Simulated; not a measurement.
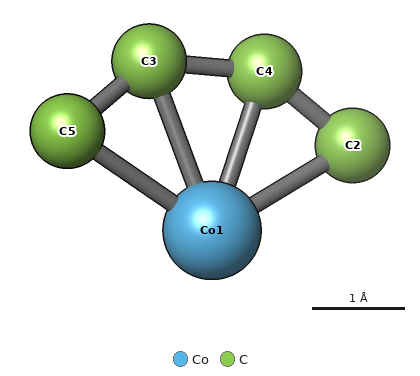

The input geometry of run 1 (ball-and-stick view, seen at a tilt; atoms are numbered from 1 in the order of the input). Sticks mark near contacts. Bond lengths as drawn: C–C 1.29 to 1.38 Å and C–Co 1.91 to 2.00 Å.

## C$_{4}$Co: one change and its effect

System: C$_{4}$Co, multiplicity 6.
Method of run 1: UKS r2SCAN-D4/def2-SVP.

The geometry: r2SCAN-D4/def2-SVP start. Text and figures count atoms from 1; the logs count them from 0 in places.

**Input file, run 1**
```yaml
crystal:
  periodic: [false, false, false]
  atoms:
    - {symbol: Co, position_ang: [-1.121864, -0.185496, 0.032420]}
    - {symbol: C, position_ang: [0.147512, -1.672766, 0.384866]}
    - {symbol: C, position_ang: [0.592692, 0.787130, -0.175221]}
    - {symbol: C, position_ang: [0.752842, -0.550364, 0.134126]}
    - {symbol: C, position_ang: [-0.371182, 1.621496, -0.376201]}
basis:
  gaussian: {orbitals: def2-SVP}
magnetization: {spin_polarized: true, initial_magnetization: 5}
hamiltonian: {xc: r2scan, dispersion: d4}
scf: {lower_state_search: "off"}
output: {orbitals: {seedname: orbitals}}
relax: {f_tol: 0.02, max_steps: 100}
```

Launched with:
```bash
dft run in.yaml --threads 4 --pin off --events-out ev --progress --plain --max-ram 8704MiB
```

Hardware: 4 threads of Arm Neoverse N1, 77 GiB of memory available, shared host.

**Output, shortened to warnings, some set-up lines, iterations and results (run 1)**
```
[...]
mean field evaluation 1: about -41732.6282 eV, gradient 6.7e1 eV
mean field evaluation 2: about -41479.8629 eV, gradient 2.2e2 eV
mean field evaluation 4: about -41751.0182 eV, gradient 3.0e1 eV
mean field evaluation 8: about -41755.3871 eV, gradient 1.5e0 eV
mean field evaluation 16: about -41755.3766 eV, gradient 2.1e-2 eV
mean field evaluation 32: about -41755.3766 eV, gradient 4.1e-5 eV
relax step   1: F+E_penalty+E_count = -41755.40611781 eV  Δ(F+E_penalty+E_count) = +0.000e0 eV  max|allowed force component| = 2.521e0 eV/Å  Δτ_max = 0.0000 Å  (32 SCF iters, …
relax step   2: F+E_penalty+E_count = -41755.54459802 eV  Δ(F+E_penalty+E_count) = -1.385e-1 eV  max|allowed force component| = 1.564e0 eV/Å  Δτ_max = 0.0335 Å  (42 SCF …
relax step   3: F+E_penalty+E_count = -41755.54625652 eV  Δ(F+E_penalty+E_count) = -1.658e-3 eV  max|allowed force component| = 1.380e0 eV/Å  Δτ_max = 0.1113 Å  (59 SCF …
mean field evaluation 64: about -41755.6070 eV, gradient 1.3e-1 eV
relax step   4: F+E_penalty+E_count = -41755.63706718 eV  Δ(F+E_penalty+E_count) = -9.081e-2 eV  max|allowed force component| = 2.178e-1 eV/Å  Δτ_max = 0.0956 Å  (54 SCF …
relax step   5: F+E_penalty+E_count = -41755.63958352 eV  Δ(F+E_penalty+E_count) = -2.516e-3 eV  max|allowed force component| = 1.142e-1 eV/Å  Δτ_max = 0.0080 Å  (47 SCF …
relax step   6: F+E_penalty+E_count = -41755.64028894 eV  Δ(F+E_penalty+E_count) = -7.054e-4 eV  max|allowed force component| = 3.746e-2 eV/Å  Δτ_max = 0.0064 Å  (37 SCF …
relax step   7: F+E_penalty+E_count = -41755.64030235 eV  Δ(F+E_penalty+E_count) = -1.341e-5 eV  max|allowed force component| = 2.687e-3 eV/Å  Δτ_max = 0.0004 Å  (29 SCF …
Total energy: -41755.64032260 eV, -1534.4914788659 hartree
Atom 0 at    -1.224840    -0.187638     0.031379 Å, force    -0.000190    -0.000013    -0.000006 eV/Å
Atom 1 at     0.135131    -1.622275     0.373248 Å, force     0.000669     0.002102    -0.000418 eV/Å
Atom 2 at     0.628977     0.762743    -0.168924 Å, force    -0.001379     0.002575    -0.000486 eV/Å
Atom 3 at     0.835964    -0.538317     0.131390 Å, force    -0.000513    -0.002687     0.000485 eV/Å
Atom 4 at    -0.375232     1.585486    -0.367104 Å, force     0.001413    -0.001978     0.000425 eV/Å
Dipole moment:    -0.157773    -0.024169     0.004044 e Å
Checks for a lower state left out: stability, starts, cluster_reference, orbital_swaps, neighbouring_geometries, increment
```

For run 2 the input was changed thus:
```diff
-magnetization: {spin_polarized: true, initial_magnetization: 5}
+magnetization: {spin_polarized: true, initial_magnetization: 3}
```

How does run 2 compare with run 1?

With the same method and basis, run 2 lies 34.5 kcal/mol lower. The HOMO goes from −5.05 to −6.14 eV. The LUMO goes from −5.57 to −4.75 eV. Where the LUMO lies below the HOMO, the two belong to different spins, or the levels aren't filled from the bottom. The dipole moment goes from 0.77 to 3.10 D.

**Output, shortened to warnings, some set-up lines, iterations and results (run 2)**
```
[...]
mean field evaluation 1: about -41750.5059 eV, gradient 3.4e1 eV
mean field evaluation 2: about -41669.3611 eV, gradient 1.4e2 eV
mean field evaluation 4: about -41756.9630 eV, gradient 3.5e0 eV
mean field evaluation 8: about -41757.0459 eV, gradient 1.1e0 eV
mean field evaluation 16: about -41757.0323 eV, gradient 2.5e-2 eV
mean field evaluation 32: about -41757.0323 eV, gradient 3.3e-5 eV
relax step   1: F+E_penalty+E_count = -41757.10316040 eV  Δ(F+E_penalty+E_count) = +0.000e0 eV  max|allowed force component| = 9.666e-1 eV/Å  Δτ_max = 0.0000 Å  (133 SCF …
mean field evaluation 64: about -41757.0895 eV, gradient 2.3e-5 eV
relax step   2: F+E_penalty+E_count = -41757.11901778 eV  Δ(F+E_penalty+E_count) = -1.586e-2 eV  max|allowed force component| = 3.848e-1 eV/Å  Δτ_max = 0.0117 Å  (47 SCF …
relax step   3: F+E_penalty+E_count = -41757.13223177 eV  Δ(F+E_penalty+E_count) = -1.321e-2 eV  max|allowed force component| = 2.089e-1 eV/Å  Δτ_max = 0.0194 Å  (52 SCF …
relax step   4: F+E_penalty+E_count = -41757.13544835 eV  Δ(F+E_penalty+E_count) = -3.217e-3 eV  max|allowed force component| = 1.953e-2 eV/Å  Δτ_max = 0.0165 Å  (48 SCF …
Total energy: -41757.13546891 eV, -1534.5464244794 hartree
Atom 0 at    -1.136364    -0.173311     0.028992 Å, force     0.019532     0.003437    -0.000488 eV/Å
Atom 1 at     0.168527    -1.687453     0.389186 Å, force    -0.000311    -0.003505     0.000668 eV/Å
Atom 2 at     0.558225     0.773931    -0.172525 Å, force    -0.009281    -0.006485     0.001499 eV/Å
Atom 3 at     0.771066    -0.571143     0.138353 Å, force    -0.008444     0.002458    -0.000578 eV/Å
Atom 4 at    -0.361454     1.657975    -0.384017 Å, force    -0.001497     0.004095    -0.001101 eV/Å
Dipole moment:    -0.637260    -0.097104     0.016104 e Å
Checks for a lower state left out: stability, starts, cluster_reference, orbital_swaps, neighbouring_geometries, increment
```

**The two runs side by side**

```tsv
quantity	run 1	run 2
outcome	converged	converged
total energy (hartree)	−1534.491479	−1534.546424
HOMO (eV)	−5.05	−6.14
LUMO (eV)	−5.57	−4.75
dipole moment (D)	0.77	3.10
⟨S²⟩	8.780	3.762
largest force (eV/Å)	0.003	0.020
basis functions	87	87
wall time (shared host)	29 s	23 s
```
